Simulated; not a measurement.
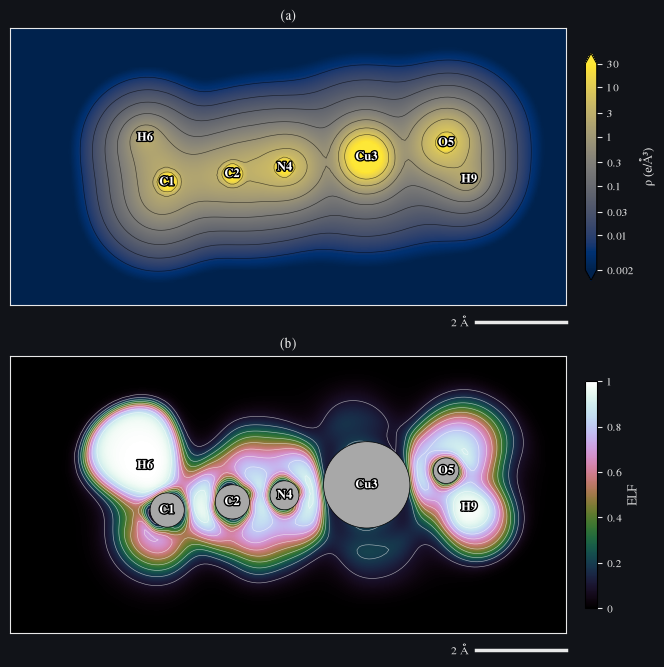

C2H4CuNO (SMILES CC#[N+][Cu-][OH]). (a) electron density; (b) ELF on the plane of atoms C2, C1 and H6. Grey discs cover the atomic cores in the ELF map.

Geometry: PBE0-D4/def2-SVP.

Level of theory: isolated molecule in a Gaussian basis; Kohn-Sham density functional theory, functional PBE0.

```xyz
9

C     0.3568   -1.9502    0.8735
C     0.1585   -0.6170    0.3466
Cu   -0.2463    2.1312   -0.7394
N     0.0012    0.4487   -0.0747
O    -0.4084    3.7919   -1.3455
H     1.1675   -1.9426    1.6166
H    -0.5646   -2.3070    1.3565
H     0.6252   -2.6422    0.0617
H    -1.2099    3.8913   -1.8690
```

> What does the map show?

Atoms in the plane: C, Cu, N, O and H. C–N (1.16 Å): ρ at the midpoint is about 3.6 e/Å³; the ELF peaks at about 0.85 between the atoms; a multiple bond. C–C (1.45 Å): ρ at the midpoint is about 1.8 e/Å³; the ELF peaks at about 0.95 between the atoms: localised, covalent bonding. Cu–O (1.78 Å): ρ is about 0.94 e/Å³ halfway; the ELF peaks at about 0.85 in the valence shell of O, 0.6 Å from its nucleus, and is about 0.25 at the midpoint. Cu–N (1.83 Å): the density is about 0.84 e/Å³ at the midpoint; the ELF peaks at about 0.90 in the valence shell of N, 0.6 Å from its nucleus, and is about 0.20 at the midpoint. O–H (0.96 Å): ρ at the midpoint is about 3.7 e/Å³; the ELF climbs to about 1 towards the hydrogen, as it does in any bond to H: a covalent bond by its length.

The run behind this (9 atoms in its input) took 10 s (wall time) on 2 threads of Arm Neoverse V2. The command was `dft run input.yaml --threads 2 --pin off --max-ram 5220MiB --events-out events.jsonl --progress --plain --runs-dir runs`. The host was shared, so the time is rough. The program was a development build.
